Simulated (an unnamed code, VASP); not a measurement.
# PbO in two plane-wave programs, part 2 of 2

One calculation is typed for both programs; each brings its own data sets. How far apart do they land? The cell is generated by rule, not measured, and may not be a known phase. The cell is taken from a series of VASP runs on this material, whose earlier steps may have relaxed, scaled or displaced it; both programs get it as it stands. Valence electrons are named where the data sets of a main pair hold unlike numbers.

VASP 6.6.1 and the unnamed code.

So far: The structure; the unnamed code: band structure, PBE, spin-orbit coupling; VASP: band structure, PBE, spin-orbit coupling.

## 3. VASP: band structure, PBE, spin-orbit coupling (continued)

Level of this step: PBE, spin-orbit coupling; plane waves and PAW (Pb_d, O); invented cell (VASP).

Numbers of over 12 decimals in the logs are rounded to 6 here.

OUTCAR, selected parts (step 3):

```text
ion  position               nearest neighbor table
   1  0.000  0.000  0.000-   2 2.15   2 2.15   2 2.15   2 2.15
   2  0.250  0.250  0.250-   1 2.15   1 2.15   1 2.15   1 2.15

  LATTYP: Found a face centered cubic cell.
 ALAT       =     4.9652200000

 Subroutine GETGRP returns: Found 24 space group operations
 (whereof 24 operations were pure point group operations)

The static configuration has the point symmetry T_d .

 Found     73 irreducible k-points:

   k-points           NKPTS =     73   k-points in BZ     NKDIM =     73   number of bands    NBANDS=     32

   dimension x,y,z NGX =    28 NGY =   28 NGZ =   28
   dimension x,y,z NGXF=    56 NGYF=   56 NGZF=   56

   ENCUT  =  520.0 eV  38.22 Ry    6.18 a.u.   6.53  6.53  6.53*2*pi/ulx,y,z

   NELECT =      20.0000    total number of electrons

 k-points in reciprocal lattice and weights: Automatic mesh
   0.00000000  0.00000000  0.00000000       0.001
   0.10000000  0.00000000  0.00000000       0.004
  -0.10000000  0.00000000  0.00000000       0.004
   0.20000000  0.00000000  0.00000000       0.004
  -0.20000000  0.00000000  0.00000000       0.004
   0.30000000  0.00000000  0.00000000       0.004
  -0.30000000  0.00000000  0.00000000       0.004
   0.40000000  0.00000000  0.00000000       0.004
  -0.40000000  0.00000000  0.00000000       0.004
[...]
-0.30000000  0.40000000  0.20000000       0.024
  -0.30000000  0.50000000  0.20000000       0.012

 average (electrostatic) potential at core
       1 -87.9592       2 -67.1903

 E-fermi :   9.8083

 k-point     1 :       0.0000    0.0000    0.0000
  band No.  band energies     occupation
    ...
     16       5.3838      1.00000
     17       5.3838      1.00000
     18       5.3838      1.00000
     19       5.3937      1.00000
     20       5.3937      1.00000
     21      13.9473      0.00000
     22      13.9473      0.00000
     23      16.6190      0.00000
     24      16.6190      0.00000
     25      16.6190      0.00000
    ...

 k-point     2 :       0.1000    0.0000    0.0000
  band No.  band energies     occupation
    ...
     16       5.2843      1.00000
     17       5.2845      1.00000
     18       5.3340      1.00000
     19       5.5511      1.00000
     20       5.5511      1.00000
     21      13.7214      0.00000
     22      13.7214      0.00000
     23      15.8513      0.00000
     24      15.8513      0.00000
     25      16.6930      0.00000
    ...

 k-point     3 :      -0.1000    0.0000    0.0000
  band No.  band energies     occupation
    ...
     16       5.2843      1.00000
     17       5.2845      1.00000
     18       5.3340      1.00000
     19       5.5511      1.00000
     20       5.5511      1.00000
     21      13.7214      0.00000
     22      13.7214      0.00000
     23      15.8513      0.00000
     24      15.8513      0.00000
     25      16.6930      0.00000
    ...

  Total       10.3101035     10.3101035     10.3101035      0.0000000      0.0000000     -0.0000000
  in kB      539.7816442    539.7816442    539.7816442      0.0000000      0.0000000     -0.0000000
  external PRESSURE =     539.7816442 kB  Pullay stress =       0.0000000 kB

  energy-cutoff  :      520.00
  volume of cell :       30.60
      direct lattice vectors                 reciprocal lattice vectors
     0.000000000  2.482610000  2.482610000    -0.201400945  0.201400945  0.201400945
     2.482610000  0.000000000  2.482610000     0.201400945 -0.201400945  0.201400945
     2.482610000  2.482610000  0.000000000     0.201400945  0.201400945 -0.201400945

 POSITION                                       TOTAL-FORCE (eV/Angst)
 -----------------------------------------------------------------------------------
      0.00000      0.00000      0.00000         0.000000     -0.000000     -0.000000
      1.24131      1.24131      1.24131        -0.000000      0.000000      0.000000
 -----------------------------------------------------------------------------------
    total drift:                                0.000001      0.000001      0.000001

  FREE ENERGIE OF THE ION-ELECTRON SYSTEM (eV)
  ---------------------------------------------------
  free  energy   TOTEN  =        -8.9117562307 eV

  energy  without entropy=       -8.9116513590  energy(sigma->0) =       -8.91170379

 Spin-Orbit-Coupling matrix elements
 Ion:    1  E_soc:     -0.8068032
 Ion:    2  E_soc:     -0.0014184

 total charge
# of ion       s       p       d       tot
------------------------------------------
    1        1.408   0.808   9.925  12.142
    2        1.640   3.442   0.000   5.082
--------------------------------------------------
tot          3.049   4.250   9.925  17.224

 magnetization (x)
# of ion       s       p       d       tot
------------------------------------------
    1       -0.000   0.000   0.000  -0.000
    2        0.000   0.000   0.000   0.000
--------------------------------------------------
tot         -0.000   0.000   0.000  -0.000

 magnetization (y)
# of ion       s       p       d       tot
------------------------------------------
    1        0.000   0.000  -0.000  -0.000
    2        0.000   0.000   0.000   0.000
--------------------------------------------------
tot          0.000   0.000  -0.000  -0.000

 magnetization (z)
# of ion       s       p       d       tot
------------------------------------------
    1        0.000   0.000   0.000   0.000
    2        0.000   0.000   0.000   0.000
--------------------------------------------------
tot          0.000   0.000   0.000   0.000

[... 3 further parts left out ...]
```

The run ends at a pressure of 53.98 GPa.

## 4. Comparison

Known differences besides the potentials themselves: spin-orbit coupling enters by fully relativistic files in the unnamed code and inside the spheres in VASP; the cutoff is 420 eV in the unnamed code and 520 eV in VASP. Total energies have different zeros and are not compared.

Both answers:

| quantity | unnamed code | VASP | difference |
| --- | --- | --- | --- |
| pressure (GPa) | 53.42 | 53.98 | -0.56 |
| pressure without the unnamed code's Pulay correction (GPa) | 53.05 | 53.98 | -0.93 |

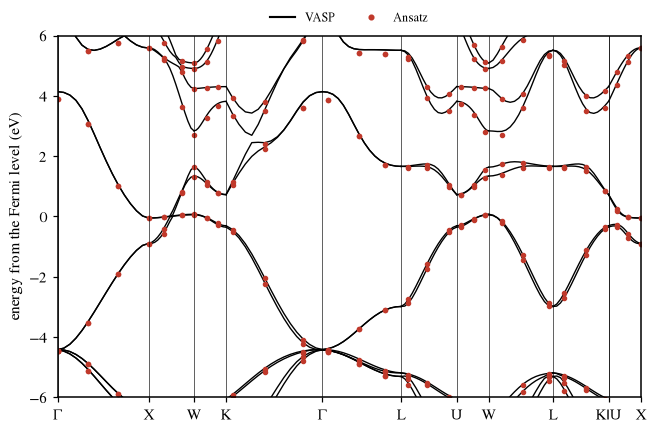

Bands from VASP (lines) and levels from the unnamed code (dots). Dots without a line are higher empty bands that the VASP plot leaves out.

Levels from 3 eV below to 2 eV above the Fermi level differ by 24 meV r.m.s. and 49 meV at most; each VASP level is matched to the nearest of the unnamed code, which flatters the figure a little. The unnamed code's pressure holds a Pulay correction of 0.37 GPa; VASP's holds none.

## 5. Results

* r.m.s. difference of levels near the Fermi level (band structure, PBE, spin-orbit coupling): 24 meV
* difference in pressure (band structure, PBE, spin-orbit coupling): -0.56 GPa

The difference in pressure is -0.56 GPa (band structure, PBE, spin-orbit coupling), within the 1 GPa picked in this series as the mark of a large difference. Such differences can come from data sets, numerical settings and the points named under the comparisons, not from the functional's error against experiment.

Run times and hardware (SCF and bands, PBE, spin-orbit, PbO, 2 atoms, k-mesh 10×10×10), on shared hosts:

| program | cutoff | hardware | wall time |
| --- | --- | --- | --- |
| VASP | 520 eV | 4 MPI ranks of Intel Xeon 6975P-C (Granite Rapids) | not given |
| unnamed code | 420 eV | 2 threads of Arm Neoverse N1 | 16 s |

[Lines on the potential files, build, host, timing and source positions are cut from VASP's logs without a mark.]

[Logs are printed without paths, hosts, clocks, repeated set-up lines and the standing remarks that a program may print on its own settings, such as how far it seeks lower states.]

[Hosts, paths, dates, database ids (printed as entryN), source tags and the programs' standing remarks are cut or masked in the printed files.]
